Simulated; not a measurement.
# A free sheet of MoSeS: levels at named points, part 2 of 3

How do gap and band edges of a free sheet of MoSeS move from rung to rung, and at what price?

DFT PBE+D3(BJ), scalar-relativistic, plane waves, PAW. The steps go on from the part before. Steps at another level of theory say so in their titles or inputs.

## Step 3: Rough relaxation on the coarse mesh

Contents of input.yaml:

```yaml
crystal:
  lattice:
    - [3.43941824, 0.0, 0.0]
    - [-1.71970912, 2.9786235701, 0.0]
    - [0.0, 0.0, 32.0]
  atoms:
    - { symbol: Mo, position: [0.0, 0.0, 0.5] }
    - { symbol: S, position: [0.3333333333, 0.6666666667, 0.5504531375] }
    - { symbol: Se, position: [0.3333333333, 0.6666666667, 0.4495468625] }
  periodic: [true, true, false]
basis:
  ecutwfc: 420
kpoints:
  mp_grid: { grid: [6, 6, 1] }
hamiltonian:
  xc: pbe
  dispersion: d3bj
scf:
  occupations: { method: gaussian, width: 0.1 }
output:
  forces: true
  stress: true
  eigenvalues: true
relax:
  adjacent_minimum: "off"
  f_tol: 0.05
  max_steps: 80
  cell: { stress_2d_tol: 0.02 }
```

Run with:

```sh
$ dft run input.yaml --threads 1 --pin off --max-ram 2560MiB --backend cpu --events-out ev --progress --plain --runs-dir out
```

What it wrote:

```text
Warning: RAYON_NUM_THREADS=1 ignored (pool sized by the plan → 1); use --threads N
Engine: dft, x86_64-unknown-linux-gnu
Pseudopotentials: kind: paw
Pseudopotential: Mo, paw, valence charge 14, recommended cutoff 420 eV (normal), Mo.paw
Pseudopotential: S, paw, valence charge 6, recommended cutoff 420 eV (normal), S.paw
Pseudopotential: Se, paw, valence charge 16, recommended cutoff 420 eV (normal), Se.paw
Functional definition: PBE
  parameter kappa = 0.804
  parameter beta = 0.06672455060314922
  exchange = pbe_x(kappa = kappa, mu = beta*pi^2/3)
  correlation = pbe_c(beta = beta)
Crystal: 3 atoms, lattice volume = 327.831 Å³
Basis set: ecut = 420 eV, 6347 PW (Γ), exchange–correlation on 48×48×432 points (8 copies of the dense FFT grid, shifted against one another)
Bands: 22, of which v1, the nominal top of the filled ones, is band 18 counted from 1 (17 counted from 0)
Symmetry: 6 space group operations
Space group: P3m1 (ITA 156), of the structure as read, at distance tolerance 6.9e-5 Å
k-points: 7 of 36 (time reversal used)
Non-local potential: Mo, projectors of the file, l = 0: 3, l = 1: 2, l = 2: 2, l = 3: 1
Non-local potential: S, projectors of the file, l = 0: 2, l = 1: 2, l = 2: 2
Non-local potential: Se, projectors of the file, l = 0: 2, l = 1: 2, l = 2: 3, l = 3: 1
PAW form: soft (Blöchl's): semilocal exchange-correlation on the pseudo side does not see the compensation charge
PAW one-centre angular grid: Mo, 590 points (default); XC on 64 Gauss nodes
PAW one-centre angular grid: S, 110 points (default); XC on 64 Gauss nodes
PAW one-centre angular grid: Se, 590 points (default); XC on 64 Gauss nodes
Initial density: superposition of atomic densities (neutral atoms: chi_scale 0, normalization atom), corrected by the library's trained network
Initial wavefunctions: pseudopotential atomic-orbital guess
Functional: x = pbe(κ = 0.804, μ = 0.2195149727645171), c = pbe(β = 0.06672455060314922)
SCF iter   1: F=—  HF=-11329.979192 eV  |F-HF|=—  |Δ(HF+E_count)|=         —  Δρ=2.40e-3  dr2=8.35e-2  ethr=1.77e-3  ⟨swp⟩=12.7  Hψ=1166  notcnv=0
preconditioner: auto → Resta (q_TF=auto, 1.888 Å⁻¹)  ε∞=2.5  [insulator: Δε(μ)=0.899 eV  Ē_g=7.142 eV  σ=0.100 eV  W_gap=1.00  n_scr=18 (ndim 8)  ℏωp=8.7 eV  f_vac=0.781  D(μ)=0.00/eV (n_scr^D=0)  ε∞_Penn≈2.5  vacuum switching on, ρ_ref=3.7e-3 e/Å³]
SCF iter   2: F=—  HF=-11329.992505 eV  |F-HF|=—  |Δ(HF+E_count)|=   1.33e-2  Δρ=2.57e-3  dr2=1.76e-1  ethr=2.32e-4  ⟨swp⟩=3.1  Hψ=312  notcnv=0
SCF iter   3: F=—  HF=-11329.977558 eV  |F-HF|=—  |Δ(HF+E_count)|=   1.49e-2  Δρ=1.25e-3  dr2=8.23e-3  ethr=2.32e-4  ⟨swp⟩=2.4  Hψ=211  notcnv=0
SCF iter   4: F=—  HF=-11329.979378 eV  |F-HF|=—  |Δ(HF+E_count)|=   1.82e-3  Δρ=4.00e-4  dr2=1.38e-3  ethr=2.29e-5  ⟨swp⟩=2.7  Hψ=222  notcnv=0
SCF iter   5: F=—  HF=-11329.979363 eV  |F-HF|=—  |Δ(HF+E_count)|=   1.48e-5  Δρ=2.16e-4  dr2=3.68e-4  ethr=3.84e-6  ⟨swp⟩=3.4  Hψ=273  notcnv=0
SCF iter   6: F=—  HF=-11329.979347 eV  |F-HF|=—  |Δ(HF+E_count)|=   1.60e-5  Δρ=6.51e-5  dr2=1.09e-5  ethr=1.02e-6  ⟨swp⟩=2.1  Hψ=188  notcnv=0
SCF iter   7: F=—  HF=-11329.979330 eV  |F-HF|=—  |Δ(HF+E_count)|=   1.69e-5  Δρ=1.90e-5  dr2=1.94e-6  ethr=3.03e-8  ⟨swp⟩=3.0  Hψ=340  notcnv=0
SCF iter   8: F=—  HF=-11329.979329 eV  |F-HF|=—  |Δ(HF+E_count)|=   7.23e-7  Δρ=4.70e-6  dr2=1.35e-7  ethr=5.39e-9  ⟨swp⟩=3.3  Hψ=366  notcnv=0
SCF iter   9: F=-11329.979329 eV  HF=-11329.979329 eV  |F-HF|=1.14e-8  |Δ(HF+E_count)|=   1.14e-8  Δρ=1.64e-6  dr2=8.86e-9  ethr=2.78e-10  ⟨swp⟩=10.1  Hψ=801  notcnv=0
SCF 1 converged in 9 iterations: F = -11329.979329 eV  dr2 = 8.86e-9
relax step   1: F+E_penalty+E_count = -11329.97932938 eV  Δ(F+E_penalty+E_count) = +0.000e0 eV  max|allowed force component| = 1.875e0 eV/Å  Δτ_max = 0.0000 Å  P = -9.221 N/m  Ω = 327.831 Å³  fix = [c, alpha, beta]  reactions: c -0.000 N/m  (9 SCF iters, dr2 threshold 1.00e-7 eV, accepted)
Crystal: 3 atoms, lattice volume = 296.657 Å³
Basis set: ecut = 420 eV, 5903 PW (Γ), exchange–correlation on 48×48×432 points (8 copies of the dense FFT grid, shifted against one another)
Initial density: handed on by an earlier stage of this run
Initial wavefunctions: those handed on with the density
iter 1 solved again at ethr=6.30e-4 eV; its pass at ethr=3.10e-3 eV (dr2=2.27e-1 eV) is discarded
SCF iter   1: F=—  HF=-11330.417700 eV  |F-HF|=—  |Δ(HF+E_count)|=         —  Δρ=5.28e-3  dr2=2.30e-1  ethr=6.30e-4  ⟨swp⟩=1.4  Hψ=1236  notcnv=0
preconditioner: auto → Resta (q_TF=auto, 1.920 Å⁻¹)  ε∞=2.3  [insulator: Δε(μ)=0.895 eV  Ē_g=7.899 eV  σ=0.100 eV  W_gap=1.00  n_scr=18 (ndim 8)  ℏωp=9.1 eV  f_vac=0.782  D(μ)=0.00/eV (n_scr^D=0)  ε∞_Penn≈2.3  vacuum switching on, ρ_ref=4.5e-3 e/Å³]
SCF iter   2: F=—  HF=-11330.425227 eV  |F-HF|=—  |Δ(HF+E_count)|=   7.53e-3  Δρ=4.94e-3  dr2=4.55e-1  ethr=6.30e-4  ⟨swp⟩=3.4  Hψ=295  notcnv=0
SCF iter   3: F=—  HF=-11330.385109 eV  |F-HF|=—  |Δ(HF+E_count)|=   4.01e-2  Δρ=2.09e-3  dr2=1.95e-2  ethr=6.30e-4  ⟨swp⟩=2.7  Hψ=271  notcnv=0
SCF iter   4: F=—  HF=-11330.384499 eV  |F-HF|=—  |Δ(HF+E_count)|=   6.09e-4  Δρ=9.48e-4  dr2=3.65e-3  ethr=5.42e-5  ⟨swp⟩=3.1  Hψ=271  notcnv=0
SCF iter   5: F=—  HF=-11330.384288 eV  |F-HF|=—  |Δ(HF+E_count)|=   2.11e-4  Δρ=4.91e-4  dr2=4.73e-4  ethr=1.01e-5  ⟨swp⟩=2.7  Hψ=246  notcnv=0
SCF iter   6: F=—  HF=-11330.384371 eV  |F-HF|=—  |Δ(HF+E_count)|=   8.27e-5  Δρ=1.43e-4  dr2=1.84e-4  ethr=1.31e-6  ⟨swp⟩=3.4  Hψ=339  notcnv=0
SCF iter   7: F=—  HF=-11330.384306 eV  |F-HF|=—  |Δ(HF+E_count)|=   6.50e-5  Δρ=5.00e-5  dr2=1.50e-5  ethr=5.11e-7  ⟨swp⟩=1.9  Hψ=186  notcnv=0
SCF iter   8: F=—  HF=-11330.384308 eV  |F-HF|=—  |Δ(HF+E_count)|=   2.68e-6  Δρ=1.37e-5  dr2=8.64e-7  ethr=4.17e-8  ⟨swp⟩=3.6  Hψ=348  notcnv=0
SCF iter   9: F=-11330.384308 eV  HF=-11330.384308 eV  |F-HF|=7.74e-8  |Δ(HF+E_count)|=   8.79e-8  Δρ=4.54e-6  dr2=1.00e-7  ethr=8.33e-10  ⟨swp⟩=11.4  Hψ=959  notcnv=0
SCF 2 converged in 9 iterations: F = -11330.384308 eV  dr2 = 1.00e-7
relax step   2: F+E_penalty+E_count = -11330.38430842 eV  Δ(F+E_penalty+E_count) = -4.050e-1 eV  max|allowed force component| = 1.773e0 eV/Å  Δτ_max = 0.0985 Å  P = -1.059 N/m  Ω = 296.657 Å³  energy of the carried Pulay correction = +6.154e-4 eV  fix = [c, alpha, beta]  reactions: c -0.000 N/m  (9 SCF iters, dr2 threshold 3.00e-7 eV, accepted)
Crystal: 3 atoms, lattice volume = 279.471 Å³
Basis set: ecut = 420 eV, 5495 PW (Γ), exchange–correlation on 48×48×432 points (8 copies of the dense FFT grid, shifted against one another)
iter 1 solved again at ethr=1.24e-4 eV; its pass at ethr=3.10e-3 eV (dr2=4.48e-2 eV) is discarded
SCF iter   1: F=—  HF=-11330.465688 eV  |F-HF|=—  |Δ(HF+E_count)|=         —  Δρ=3.65e-3  dr2=4.71e-2  ethr=1.24e-4  ⟨swp⟩=3.0  Hψ=1321  notcnv=0
preconditioner: auto → Resta (q_TF=auto, 1.939 Å⁻¹)  ε∞=2.4  [insulator: Δε(μ)=1.585 eV  Ē_g=7.945 eV  σ=0.100 eV  W_gap=1.00  n_scr=18 (ndim 8)  ℏωp=9.4 eV  f_vac=0.775  D(μ)=0.00/eV (n_scr^D=0)  ε∞_Penn≈2.4  vacuum switching on, ρ_ref=4.6e-3 e/Å³]
SCF iter   2: F=—  HF=-11330.459887 eV  |F-HF|=—  |Δ(HF+E_count)|=   5.80e-3  Δρ=1.95e-3  dr2=5.66e-2  ethr=1.24e-4  ⟨swp⟩=2.6  Hψ=243  notcnv=0
SCF iter   3: F=—  HF=-11330.458560 eV  |F-HF|=—  |Δ(HF+E_count)|=   1.33e-3  Δρ=1.66e-3  dr2=4.18e-2  ethr=1.24e-4  ⟨swp⟩=2.7  Hψ=228  notcnv=0
SCF iter   4: F=—  HF=-11330.455125 eV  |F-HF|=—  |Δ(HF+E_count)|=   3.44e-3  Δρ=5.37e-4  dr2=1.55e-3  ethr=1.16e-4  ⟨swp⟩=1.4  Hψ=179  notcnv=0
SCF iter   5: F=—  HF=-11330.455421 eV  |F-HF|=—  |Δ(HF+E_count)|=   2.96e-4  Δρ=3.94e-4  dr2=9.57e-4  ethr=4.32e-6  ⟨swp⟩=3.0  Hψ=286  notcnv=0
SCF iter   6: F=—  HF=-11330.455302 eV  |F-HF|=—  |Δ(HF+E_count)|=   1.19e-4  Δρ=1.27e-4  dr2=1.70e-4  ethr=2.66e-6  ⟨swp⟩=2.3  Hψ=180  notcnv=0
SCF iter   7: F=—  HF=-11330.455307 eV  |F-HF|=—  |Δ(HF+E_count)|=   4.49e-6  Δρ=4.31e-5  dr2=9.54e-6  ethr=4.73e-7  ⟨swp⟩=3.6  Hψ=304  notcnv=0
SCF iter   8: F=—  HF=-11330.455306 eV  |F-HF|=—  |Δ(HF+E_count)|=   8.20e-7  Δρ=1.43e-5  dr2=4.46e-7  ethr=2.65e-8  ⟨swp⟩=3.4  Hψ=308  notcnv=0
SCF iter   9: F=-11330.455306 eV  HF=-11330.455306 eV  |F-HF|=3.25e-8  |Δ(HF+E_count)|=   1.11e-7  Δρ=3.29e-6  dr2=6.49e-8  ethr=8.33e-10  ⟨swp⟩=11.0  Hψ=938  notcnv=0
SCF 3 converged in 9 iterations: F = -11330.455306 eV  dr2 = 6.49e-8
relax step   3: F+E_penalty+E_count = -11330.45530580 eV  Δ(F+E_penalty+E_count) = -7.100e-2 eV  max|allowed force component| = 6.365e-1 eV/Å  Δτ_max = 0.1170 Å  P = +1.181 N/m  Ω = 279.471 Å³  energy of the carried Pulay correction = +9.818e-4 eV  fix = [c, alpha, beta]  reactions: c +0.000 N/m  (9 SCF iters, dr2 threshold 3.00e-7 eV, accepted)
Crystal: 3 atoms, lattice volume = 287.748 Å³
Basis set: ecut = 420 eV, 5699 PW (Γ), exchange–correlation on 48×48×432 points (8 copies of the dense FFT grid, shifted against one another)
iter 1 solved again at ethr=2.38e-5 eV; its pass at ethr=3.10e-3 eV (dr2=8.58e-3 eV) is discarded
SCF iter   1: F=—  HF=-11330.482720 eV  |F-HF|=—  |Δ(HF+E_count)|=         —  Δρ=1.77e-3  dr2=9.01e-3  ethr=2.38e-5  ⟨swp⟩=3.4  Hψ=1269  notcnv=0
preconditioner: auto → Resta (q_TF=auto, 1.929 Å⁻¹)  ε∞=2.4  [insulator: Δε(μ)=1.621 eV  Ē_g=7.920 eV  σ=0.100 eV  W_gap=1.00  n_scr=18 (ndim 8)  ℏωp=9.3 eV  f_vac=0.781  D(μ)=0.00/eV (n_scr^D=0)  ε∞_Penn≈2.4  vacuum switching on, ρ_ref=4.5e-3 e/Å³]
SCF iter   2: F=—  HF=-11330.480931 eV  |F-HF|=—  |Δ(HF+E_count)|=   1.79e-3  Δρ=8.52e-4  dr2=3.43e-3  ethr=2.38e-5  ⟨swp⟩=2.4  Hψ=235  notcnv=0
SCF iter   3: F=—  HF=-11330.480955 eV  |F-HF|=—  |Δ(HF+E_count)|=   2.41e-5  Δρ=7.47e-4  dr2=3.79e-3  ethr=9.52e-6  ⟨swp⟩=2.9  Hψ=235  notcnv=0
SCF iter   4: F=—  HF=-11330.480484 eV  |F-HF|=—  |Δ(HF+E_count)|=   4.71e-4  Δρ=1.76e-4  dr2=8.32e-5  ethr=9.52e-6  ⟨swp⟩=2.3  Hψ=171  notcnv=0
SCF iter   5: F=—  HF=-11330.480487 eV  |F-HF|=—  |Δ(HF+E_count)|=   3.67e-6  Δρ=1.16e-4  dr2=1.90e-4  ethr=2.31e-7  ⟨swp⟩=3.3  Hψ=339  notcnv=0
SCF iter   6: F=—  HF=-11330.480471 eV  |F-HF|=—  |Δ(HF+E_count)|=   1.67e-5  Δρ=4.62e-5  dr2=2.07e-5  ethr=2.31e-7  ⟨swp⟩=2.4  Hψ=189  notcnv=0
SCF iter   7: F=—  HF=-11330.480469 eV  |F-HF|=—  |Δ(HF+E_count)|=   2.15e-6  Δρ=1.14e-5  dr2=6.04e-7  ethr=5.75e-8  ⟨swp⟩=3.3  Hψ=252  notcnv=0
SCF iter   8: F=-11330.480469 eV  HF=-11330.480469 eV  |F-HF|=3.80e-8  |Δ(HF+E_count)|=   3.73e-8  Δρ=4.02e-6  dr2=1.00e-7  ethr=8.33e-10  ⟨swp⟩=10.6  Hψ=937  notcnv=0
SCF 4 converged in 8 iterations: F = -11330.480469 eV  dr2 = 1.00e-7
relax step   4: F+E_penalty+E_count = -11330.48046858 eV  Δ(F+E_penalty+E_count) = -2.516e-2 eV  max|allowed force component| = 3.628e-1 eV/Å  Δτ_max = 0.0510 Å  P = +0.042 N/m  Ω = 287.748 Å³  energy of the carried Pulay correction = +8.028e-4 eV  fix = [c, alpha, beta]  reactions: c +0.000 N/m  (8 SCF iters, dr2 threshold 3.00e-7 eV, accepted)
Crystal: 3 atoms, lattice volume = 286.826 Å³
Basis set: ecut = 420 eV, 5675 PW (Γ), exchange–correlation on 48×48×432 points (8 copies of the dense FFT grid, shifted against one another)
iter 1 solved again at ethr=3.18e-6 eV; its pass at ethr=3.10e-3 eV (dr2=1.15e-3 eV) is discarded
SCF iter   1: F=—  HF=-11330.484305 eV  |F-HF|=—  |Δ(HF+E_count)|=         —  Δρ=5.35e-4  dr2=1.15e-3  ethr=3.18e-6  ⟨swp⟩=4.1  Hψ=1181  notcnv=0
preconditioner: auto → Resta (q_TF=auto, 1.931 Å⁻¹)  ε∞=2.4  [insulator: Δε(μ)=1.674 eV  Ē_g=7.923 eV  σ=0.100 eV  W_gap=1.00  n_scr=18 (ndim 8)  ℏωp=9.3 eV  f_vac=0.779  D(μ)=0.00/eV (n_scr^D=0)  ε∞_Penn≈2.4  vacuum switching on, ρ_ref=4.6e-3 e/Å³]
SCF iter   2: F=—  HF=-11330.484303 eV  |F-HF|=—  |Δ(HF+E_count)|=   2.43e-6  Δρ=3.28e-4  dr2=1.87e-3  ethr=3.18e-6  ⟨swp⟩=2.3  Hψ=209  notcnv=0
SCF iter   3: F=—  HF=-11330.484160 eV  |F-HF|=—  |Δ(HF+E_count)|=   1.43e-4  Δρ=2.12e-4  dr2=2.26e-4  ethr=3.18e-6  ⟨swp⟩=3.0  Hψ=221  notcnv=0
SCF iter   4: F=—  HF=-11330.484119 eV  |F-HF|=—  |Δ(HF+E_count)|=   4.04e-5  Δρ=1.19e-4  dr2=8.31e-5  ethr=6.26e-7  ⟨swp⟩=3.0  Hψ=225  notcnv=0
SCF iter   5: F=—  HF=-11330.484112 eV  |F-HF|=—  |Δ(HF+E_count)|=   7.38e-6  Δρ=4.10e-5  dr2=2.94e-6  ethr=2.31e-7  ⟨swp⟩=2.9  Hψ=226  notcnv=0
SCF iter   6: F=-11330.484113 eV  HF=-11330.484113 eV  |F-HF|=6.38e-8  |Δ(HF+E_count)|=   5.35e-7  Δρ=1.03e-5  dr2=2.48e-7  ethr=8.33e-10  ⟨swp⟩=8.9  Hψ=1106  notcnv=0
SCF 5 converged in 6 iterations: F = -11330.484113 eV  dr2 = 2.48e-7
relax step   5: F+E_penalty+E_count = -11330.48411258 eV  Δ(F+E_penalty+E_count) = -3.644e-3 eV  max|allowed force component| = 3.592e-2 eV/Å  Δτ_max = 0.0148 Å  P = -0.009 N/m  Ω = 286.826 Å³  energy of the carried Pulay correction = +8.225e-4 eV  fix = [c, alpha, beta]  reactions: c -0.000 N/m  (6 SCF iters, dr2 threshold 3.00e-7 eV, accepted)
Initial wavefunctions: pseudopotential atomic-orbital guess (no wavefunctions were taken with the density)
iter 1 solved again at ethr=6.52e-8 eV; its pass at ethr=3.10e-3 eV (dr2=2.35e-5 eV) is discarded
SCF iter   1: F=—  HF=-11330.483257 eV  |F-HF|=—  |Δ(HF+E_count)|=         —  Δρ=7.37e-5  dr2=2.31e-6  ethr=6.52e-8  ⟨swp⟩=6.7  Hψ=1977  notcnv=0
preconditioner: auto → Resta (q_TF=auto, 1.931 Å⁻¹)  ε∞=2.4  [insulator: Δε(μ)=1.670 eV  Ē_g=7.918 eV  σ=0.100 eV  W_gap=1.00  n_scr=18 (ndim 8)  ℏωp=9.3 eV  f_vac=0.779  D(μ)=0.00/eV (n_scr^D=0)  ε∞_Penn≈2.4  vacuum switching on, ρ_ref=4.5e-3 e/Å³]
SCF iter   2: F=—  HF=-11330.483225 eV  |F-HF|=—  |Δ(HF+E_count)|=   3.19e-5  Δρ=3.70e-5  dr2=6.30e-7  ethr=6.41e-9  ⟨swp⟩=2.0  Hψ=273  notcnv=0
SCF iter   3: F=—  HF=-11330.483226 eV  |F-HF|=—  |Δ(HF+E_count)|=   7.39e-7  Δρ=1.05e-5  dr2=1.46e-6  ethr=1.75e-9  ⟨swp⟩=2.9  Hψ=315  notcnv=0
SCF iter   4: F=—  HF=-11330.483226 eV  |F-HF|=—  |Δ(HF+E_count)|=   9.93e-8  Δρ=5.31e-6  dr2=1.49e-7  ethr=1.75e-9  ⟨swp⟩=2.9  Hψ=222  notcnv=0
SCF iter   5: F=—  HF=-11330.483226 eV  |F-HF|=—  |Δ(HF+E_count)|=   1.14e-8  Δρ=2.21e-6  dr2=2.20e-8  ethr=4.15e-10  ⟨swp⟩=2.9  Hψ=228  notcnv=0
SCF iter   6: F=—  HF=-11330.483226 eV  |F-HF|=—  |Δ(HF+E_count)|=   2.08e-9  Δρ=7.87e-7  dr2=1.19e-9  ethr=6.11e-11  ⟨swp⟩=3.0  Hψ=232  notcnv=0
SCF iter   7: F=—  HF=-11330.483226 eV  |F-HF|=—  |Δ(HF+E_count)|=   4.75e-9  Δρ=1.87e-7  dr2=1.40e-10  ethr=3.30e-12  ⟨swp⟩=3.3  Hψ=310  notcnv=0
SCF iter   8: F=—  HF=-11330.483226 eV  |F-HF|=—  |Δ(HF+E_count)|=   1.27e-9  Δρ=4.29e-8  dr2=1.01e-11  ethr=1.00e-12  ⟨swp⟩=2.1  Hψ=210  notcnv=0
SCF iter   9: F=-11330.483226 eV  HF=-11330.483226 eV  |F-HF|=3.46e-11  |Δ(HF+E_count)|=  3.33e-10  Δρ=1.39e-8  dr2=7.24e-13  ethr=1.00e-12  ⟨swp⟩=11.0  Hψ=985  notcnv=0
SCF 6 converged in 9 iterations: F = -11330.483226 eV  dr2 = 7.24e-13
relax step   6: F+E_penalty+E_count = -11330.48322606 eV  Δ(F+E_penalty+E_count) = +8.865e-4 eV  max|allowed force component| = 3.559e-2 eV/Å  Δτ_max = 0.0000 Å  P = -0.008 N/m  Ω = 286.826 Å³  fix = [c, alpha, beta]  reactions: c -0.000 N/m  stress off target by 8.44e-3 N/m on what of the cell is left free  SCF on the basis re-selected at this cell (its energy is not comparable with the rows above)  (9 SCF iters)
basis re-selected at this cell: Δ(F+E_penalty+E_count) = +8.865e-4 eV, ΔP = +0.001 N/m vs the last step (what re-selecting the basis moved, of the pressure what is left beyond the Pulay correction that the steps carried, after the strain that the cell walked since its last selection, with what the two solves' SCF thresholds leave and, on support functions, any second-order correction that the steps lacked; it is no measure of the basis error at this ecutwfc). This SCF's stress stands 8.44e-3 N/m from its target on what of the cell is left free (relax.cell.stress_2d_tol is 2.00e-2 N/m) and its largest allowed force component is 3.56e-2 eV/Å (relax.f_tol is 5.00e-2 eV/Å): within both
SCF converged after 9 iterations
Free energy (F): -11330.483226 eV
Harris-Foulkes:  -11330.483226 eV  (|F-HF|=3.46e-11)
Internal energy: -11330.483226 eV  (E = F + TS)
E sigma→0 (E₀):  -11330.483226 eV
Fermi energy:    -4.780516 eV
--- Per-component energies (eV) ---
  E_band       = -1096.428158
  E_kinetic    = 667.842696
  E_local      = -88601.044376  (includes V_loc(G=0)·N_el)
  E_nonlocal   = -424.491923
  E_hartree    = 43803.436368
  E_xc         = -385.667329
  E_vxc        = -415.795068  (∫ρ·V_xc dr)
  E_paw        = -5712.780666  (= ΣΔE_a)
  E_vpaw       = 70.188365  (= ΣTr[D̂ρ^β])
  E_aug_tail   = -0.000557  (compensation charges beyond the density's cutoff)
  E_ewald      = 39323.222701
  E_disp       = -1.000140  (pairwise vdW)
  E_smearing   = -0.000000  (= −TS)
  E_closure    = -0.000000  (closes the sum)
  Σ components = -11330.483226   (vs F -11330.483226, Δ=0.00e0)
--- Forces (eV/Å), atoms counted from 1 ---
  atom   1  Mo    -0.00000000    -0.00000000    -0.03558900
  atom   2  S     -0.00000000    -0.00000000     0.01524860
  atom   3  Se    -0.00000000    -0.00000000     0.02033982
  max |Σ_I F_I| component: 5.79e-7 eV/Å
--- 2D stress c σ (N/m, compression-positive) ---
       -0.008442       0.000000       0.000000
        0.000000      -0.008442      -0.000000
        0.000000      -0.000000      -0.000000
  P = ½ c Tr σ = -0.0084 N/m
--- Band table (eV; the first three rows and the last of 7) ---
  k-point 0: bands = ["-66.4118", "-53.0129", "-53.0129", "-52.9695", "-52.9695", "-52.9536", "-40.5760", "-40.3520", "-40.3520", "-19.9131", "-18.6084", "-11.1585", "-8.0384", "-8.0384", "-7.6142", "-6.7527", "-6.7527", "-5.7014", "-2.7269", "-2.7269", "-2.3972", "-2.3972"]
  k-point 1: bands = ["-66.4037", "-53.0128", "-53.0114", "-52.9700", "-52.9697", "-52.9529", "-40.5585", "-40.4367", "-40.3713", "-19.5216", "-18.4140", "-10.7281", "-8.8952", "-8.3070", "-7.8225", "-7.1186", "-6.7671", "-5.9094", "-3.4760", "-2.9923", "-2.9010", "-2.1584"]
  k-point 2: bands = ["-66.3876", "-53.0128", "-53.0086", "-52.9709", "-52.9700", "-52.9514", "-40.6028", "-40.5234", "-40.4097", "-18.5906", "-17.9669", "-10.7080", "-9.8004", "-9.4467", "-8.2773", "-7.3537", "-6.6438", "-6.5446", "-3.5304", "-3.4192", "-2.2958", "-1.5449"]
  k-point 6: bands = ["-66.3754", "-53.0097", "-53.0094", "-52.9713", "-52.9707", "-52.9504", "-40.6025", "-40.5635", "-40.4969", "-17.7288", "-17.5184", "-10.8782", "-10.2219", "-9.6708", "-9.0770", "-8.5575", "-7.7718", "-5.6158", "-3.9452", "-2.8060", "-2.2301", "-0.8725"]
--- Relaxed structure (5 steps of the walk, 5 accepted, 1 SCFs on fresh bases) ---
  F+E_penalty+E_count = -11330.48322606 eV   max|allowed force component| = 3.559e-2 eV/Å   (the final SCF, on the basis selected at the relaxed cell)
  cell:  # Å, volume = 286.8263 Å³
    - [3.2171342133039715, 1.0247171448866149e-33, 4.265589476264529e-81]
    - [-1.6085671066519858, 2.7861199561053045, -1.243740112449598e-80]
    - [3.9686613757097666e-80, -1.1070462467122009e-79, 32.0]
  atoms:
    - { symbol: Mo, position: [3.693949558334635e-19, -3.626864424358202e-17, 0.5018582221168287] }
    - { symbol: S, position: [0.3333333333333333, 0.6666666666666666, 0.549752741826292] }
    - { symbol: Se, position: [0.3333333333333333, 0.6666666666666666, 0.4483890360568793] }
```

Wall time 49 s (1 thread of Intel Xeon at 2.70GHz, shared host); peak memory 0.51 GiB.

Step by step:

```
step  E - E(step 1) (eV/cell)  largest force component (eV/Å)  pressure (GPa)  volume (Å³)
   1                   0.0000                          1.8751             n/a       327.83
   2                  -0.4050                          1.7729             n/a       296.66
   3                  -0.4760                          0.6365             n/a       279.47
   4                  -0.5011                          0.3628             n/a       287.75
   5                  -0.5048                          0.0359             n/a       286.83
   6                  -0.5039                          0.0356             n/a       286.83
```

Step 1 is the start. Step 6 repeats the geometry before it on a plane-wave basis chosen anew for that cell, so its energy need not be comparable with the rows above.

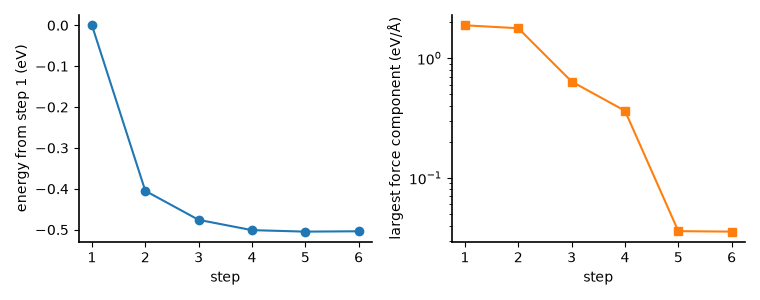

Energy and largest force along the relaxation.

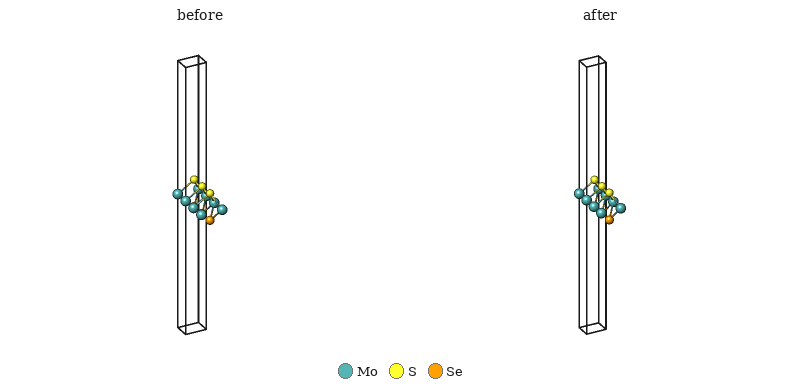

The structure before (left) and after (right) the relaxation, drawn at the same scale.

|  | before | after | change |
| --- | --- | --- | --- |
| a (Å) | 3.439 | 3.217 | -6.5 % |
| b (Å) | 3.439 | 3.217 | -6.5 % |
| shortest distance (Å) | 2.559 | 2.408 | -5.9 % |
| space group (0.01 Å) | P3m1 | P3m1 | same |

Forces and stress were held to the start's 6 operations: a distortion of lower symmetry was not tested.

(Part 2 of 3 ends here.)
